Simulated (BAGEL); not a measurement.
# C2H2FNO (SMILES N#COCF) at B3LYP/cc-pVDZ (density fitting with qzvpp-jkfit)

Aim: the energy change on altering one bond length of C2H2FNO at B3LYP/cc-pVDZ (density fitting with qzvpp-jkfit), from 2 runs. 

Program for the calculation: BAGEL 1.2.2.

1 further run of the same task is left out (set aside as unsound or not needed).

## Step 1: Starting point

C2H2FNO has 7 atoms, charge 0, and is taken as a singlet. SMILES: `N#COCF`. The coordinates come from a PBE0-D4/def2-TZVP relaxation. This is a higher conformer, about 8 kJ/mol above the lowest found by a separate search.

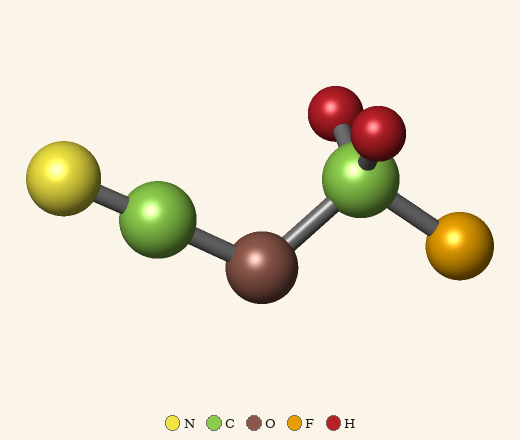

The structure, seen from a chosen angle (nitrogen yellow, carbon green, oxygen brown, fluorine amber, hydrogen red).

## Step 2: A single-point energy at B3LYP/cc-pVDZ (density fitting with qzvpp-jkfit)

Input file input.json:

```json
{ "bagel" : [

{
  "title" : "molecule",
  "basis" : "cc-pvdz.json",
  "df_basis" : "qzvpp-jkfit",
  "angstrom" : true,
  "geometry" : [
    { "atom" : "N", "xyz" : [    1.845800,   -0.989600,    1.394100 ] },
    { "atom" : "C", "xyz" : [    1.086400,   -0.857300,    0.535600 ] },
    { "atom" : "O", "xyz" : [    0.249300,   -0.730400,   -0.430000 ] },
    { "atom" : "C", "xyz" : [   -0.589600,    0.431400,   -0.337100 ] },
    { "atom" : "F", "xyz" : [   -1.373100,    0.390700,   -1.418800 ] },
    { "atom" : "H", "xyz" : [   -1.195200,    0.361300,    0.569800 ] },
    { "atom" : "H", "xyz" : [    0.037700,    1.326000,   -0.359300 ] }
  ]
},
{
  "title" : "ks",
  "xc_func" : "b3lyp"
},
{
  "title" : "print",
  "file" : "orbitals.molden",
  "orbitals" : true
}

]}
```

The basis set cc-pVDZ is read from a file made from the Basis Set Exchange's data (not shown).

Run with:

```
$ BAGEL_NUM_THREADS=1 BAGEL input.json > input.out
```

The program printed:

```text
* using 1 threads per process

  ===============================================================
  ===============================================================

  *** Geometry ***

  { "atom" : "N", "xyz" : [      3.488056,     -1.870073,      2.634467 ] },
  { "atom" : "C", "xyz" : [      2.052998,     -1.620062,      1.012137 ] },
  { "atom" : "O", "xyz" : [      0.471109,     -1.380256,     -0.812582 ] },
  { "atom" : "C", "xyz" : [     -1.114183,      0.815228,     -0.637027 ] },
  { "atom" : "F", "xyz" : [     -2.594783,      0.738316,     -2.681143 ] },
  { "atom" : "H", "xyz" : [     -2.258601,      0.682758,      1.076766 ] },
  { "atom" : "H", "xyz" : [      0.071243,      2.505777,     -0.678979 ] },

  Number of auxiliary basis functions:      417

  Since a DF basis is specified, we compute 2- and 3-index integrals:
    o Being stored without compression. Storage requirement is 0.021 GB

  Number of basis functions:       80
  Number of electrons      :       38

    * METHOD: MOLECULE                             0.17

  *** Kohn-Sham DFT ***

    * Removing 12596 points whose weight is below 1.00e-10
    * Grid points: 91746

  === Nuclear Repulsion ===
   158.0479698843

       - DIIS with orbital gradients will be used.

  === KS iteration (b3lyp / cc-pvdz.json) ===
      0       -272.26195383          0.12199949           0.26
      1       -168.19377004          0.26310569           0.24
      2       -193.55128946          0.21711175           0.25
      3       -288.54442232          0.16333191           0.25
      4       -294.48851402          0.13819081           0.26
      5       -306.53350577          0.03414425           0.25
      6       -306.77256160          0.02890811           0.26
      7       -307.13259320          0.01024414           0.26
      8       -307.18205585          0.00343494           0.26
      9       -307.18834858          0.00105910           0.26
     10       -307.18885358          0.00030336           0.26
     11       -307.18890199          0.00006978           0.26
     12       -307.18890383          0.00004416           0.25
     13       -307.18890478          0.00000911           0.25
     14       -307.18890475          0.00001135           0.25
     15       -307.18890482          0.00000128           0.25
     16       -307.18890482          0.00000089           0.25
     17       -307.18890482          0.00000025           0.26
     18       -307.18890482          0.00000006           0.26
     19       -307.18890482          0.00000005           0.25
     20       -307.18890482          0.00000001           0.25
    * SCF iteration converged.

    * Permanent dipole moment:
           (    0.850730,    -0.766972,     0.321616) a.u.

    * METHOD: KS                                   5.80

    * METHOD: PRINT                                0.02

  ===============================================================
```

Run time: 6.3 s. Hardware: 1 thread of Arm Neoverse V1, shared host; peak memory 0.35 GiB.

## Step 3: The distorted shape, same level

Input file dft.json:

```json
{ "bagel": [

{
  "title": "molecule",
  "basis": "cc-pvdz.json",
  "df_basis": "qzvpp-jkfit",
  "angstrom": "true",
  "geometry": [
    { "atom": "N", "xyz": [    1.751688,   -1.123814,    1.397431 ] },
    { "atom": "C", "xyz": [    0.992288,   -0.991514,    0.538931 ] },
    { "atom": "O", "xyz": [    0.155188,   -0.864614,   -0.426669 ] },
    { "atom": "C", "xyz": [   -0.683712,    0.297186,   -0.333769 ] },
    { "atom": "F", "xyz": [   -1.467212,    0.256486,   -1.415469 ] },
    { "atom": "H", "xyz": [   -1.289312,    0.227086,    0.573131 ] },
    { "atom": "H", "xyz": [    0.037700,    1.326000,   -0.359300 ] }
  ]
},
{ "title": "ks", "xc_func": "b3lyp" },
{ "title": "print", "file": "orbitals.molden", "orbitals": "true" }

]}
```

The basis set cc-pVDZ is read from a file made from the Basis Set Exchange's data (not shown).

Run with:

```
$ BAGEL_NUM_THREADS=1 BAGEL dft.json > dft.out
```

The program printed:

```text
* using 1 threads per process

  ===============================================================
  ===============================================================

  *** Geometry ***

  { "atom" : "N", "xyz" : [      3.310211,     -2.123701,      2.640762 ] },
  { "atom" : "C", "xyz" : [      1.875153,     -1.873690,      1.018432 ] },
  { "atom" : "O", "xyz" : [      0.293263,     -1.633884,     -0.806288 ] },
  { "atom" : "C", "xyz" : [     -1.292028,      0.561600,     -0.630732 ] },
  { "atom" : "F", "xyz" : [     -2.772629,      0.484688,     -2.674849 ] },
  { "atom" : "H", "xyz" : [     -2.436447,      0.429130,      1.083061 ] },
  { "atom" : "H", "xyz" : [      0.071243,      2.505777,     -0.678979 ] },

  Number of auxiliary basis functions:      417

  Since a DF basis is specified, we compute 2- and 3-index integrals:
    o Being stored without compression. Storage requirement is 0.021 GB

  Number of basis functions:       80
  Number of electrons      :       38

    * METHOD: MOLECULE                             0.17

  *** Kohn-Sham DFT ***

    * Removing 12394 points whose weight is below 1.00e-10
    * Grid points: 91948

  === Nuclear Repulsion ===
   157.3331122706

       - DIIS with orbital gradients will be used.

  === KS iteration (b3lyp / cc-pvdz.json) ===
      0       -275.28868834          0.12691975           0.28
      1       -196.65092360          0.26453281           0.26
      2       -250.98486221          0.19217478           0.27
      3       -278.92049012          0.17373051           0.27
      4       -296.59296173          0.13421738           0.27
      5       -303.96555663          0.06465393           0.26
      6       -306.87548489          0.02465065           0.27
      7       -306.71115462          0.02747548           0.27
      8       -307.15996232          0.00568198           0.27
      9       -307.17750763          0.00124968           0.27
     10       -307.17833114          0.00044360           0.26
     11       -307.17841593          0.00017216           0.26
     12       -307.17843050          0.00002556           0.26
     13       -307.17843069          0.00001875           0.27
     14       -307.17843087          0.00000612           0.27
     15       -307.17843088          0.00000162           0.27
     16       -307.17843088          0.00000101           0.27
     17       -307.17843089          0.00000020           0.26
     18       -307.17843089          0.00000005           0.27
     19       -307.17843089          0.00000002           0.27
     20       -307.17843089          0.00000003           0.27
     21       -307.17843089          0.00000000           0.27
    * SCF iteration converged.

    * Permanent dipole moment:
           (    0.864493,    -0.721744,     0.317899) a.u.

    * METHOD: KS                                   6.35

    * METHOD: PRINT                                0.02

  ===============================================================
```

Run time: 6.9 s. Hardware: 1 thread of Arm Neoverse V1, shared host; peak memory 0.35 GiB.

## Step 4: What came out

At B3LYP/cc-pVDZ (density fitting with qzvpp-jkfit):

| quantity | value |
| --- | --- |
| first shape: total energy | -307.18890 Eh |
| first shape: dipole moment | 3.02 D |
| first shape: HOMO energy | -8.40 eV |
| first shape: LUMO energy | 0.83 eV |
| first shape: HOMO–LUMO gap | 9.23 eV |
| distorted shape: total energy | -307.17843 Eh |
| distorted shape: dipole moment | 2.97 D |
| distorted shape: HOMO energy | -8.41 eV |
| distorted shape: LUMO energy | 0.51 eV |
| distorted shape: HOMO–LUMO gap | 8.92 eV |
| energy change with the C4–H7 bond stretched from 1.093 to 1.257 Å | 0.285 eV |

What this shows: With the C4–H7 bond stretched from 1.093 to 1.257 Å the energy rises by 0.29 eV (6.6 kcal/mol). The first shape isn't relaxed at this level, so the change isn't measured from a minimum.
